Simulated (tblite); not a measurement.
## Frequency calculation of C3H7BCl2OSi

The run: frequency calculation of C3H7BCl2OSi. Method and program: GFN2-xTB harmonic vibrations, gas phase (tblite 0.8.0).

It belongs to a series of runs on one base structure; here: H on C replaced by BCl2.

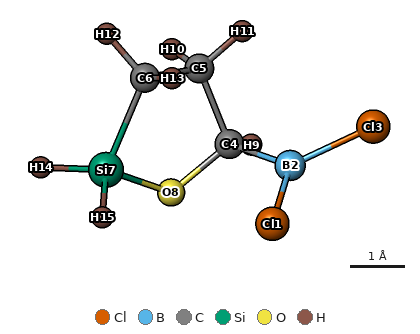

Fig. 1: The input geometry (ball-and-stick view, seen at a tilt; atoms are numbered from 1 in the order of the input).

## Input
```
{"job": {"kind": "ir", "xc": "GFN2-xTB", "basis": "xTB"}, "charge": 0, "multiplicity": 1}
Cl    -1.800179     1.365128     1.731670
B     -1.916801     0.524736     0.255237
Cl    -3.374743    -0.287516    -0.145304
C     -0.667124     0.434497    -0.744064
C      0.005300    -0.959188    -0.655916
C      0.901106    -0.929254     0.579433
Si     1.486504     0.887980     0.574198
O      0.323186     1.401592    -0.453759
H     -0.985834     0.612269    -1.780088
H      0.621618    -1.093549    -1.546041
H     -0.743031    -1.751806    -0.627537
H      1.686136    -1.677098     0.508183
H      0.319982    -1.151636     1.474448
H      2.766825     1.098194    -0.090830
H      1.372639     1.533641     1.875839
```

The first line tells a small driver script what to run in tblite; the rest is the geometry in Å.

Run on 1 CPU thread, shared host.

Launched with:
```bash
OMP_NUM_THREADS=1 python <driver script> task.json out
```

## Output
```
mode    cm-1     km/mol
  1      25.9      0.34
  2      82.8      2.18
  3     112.4      0.73
  4     169.4      4.70
  5     212.4      0.40
  6     237.2      1.09
  7     342.6      5.34
  8     426.1      9.15
  9     459.1     13.91
 10     477.0     16.67
 11     533.4      4.91
 12     584.2     53.81
 13     653.8     92.25
 14     671.5     28.20
 15     719.8     77.54
 16     783.2    110.26
 17     785.9     76.89
 18     813.7    196.68
 19     825.1    205.11
 20     897.0     26.19
 21     941.7      2.44
 22     979.5    102.52
 23    1042.8      7.05
 24    1078.3    103.86
 25    1108.4      0.09
 26    1161.1      4.75
 27    1216.3      3.66
 28    1257.5      4.69
 29    1268.8      4.94
 30    1309.7      1.20
 31    1476.5      1.08
 32    1491.2      7.90
 33    2301.2    474.83
 34    2322.3    142.55
 35    2889.3     27.55
 36    2975.9     10.04
 37    2989.1     31.79
 38    2991.9     80.81
 39    3029.6     27.96
```

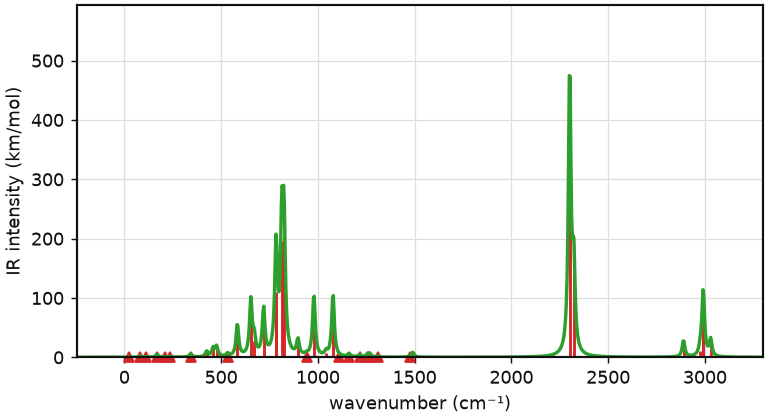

Fig. 2: Harmonic infrared spectrum, unscaled: sticks (degenerate modes added up, dark ones marked on the axis) with a Lorentzian envelope of 16 cm⁻¹ full width, scaled to the tallest stick. 39 modes from 26 to 3030 cm⁻¹, none imaginary. The strongest line is at 2301 cm⁻¹ (475 km/mol).

## Results in brief

- outcome: converged
- total energy: −713.8412 eV
- zero-point energy: 62.3920 kcal/mol
- wall time: 1.1 s
- peak memory: 0.18 GiB

Hardware: one thread of Arm Neoverse N1. The machine was shared with other jobs.
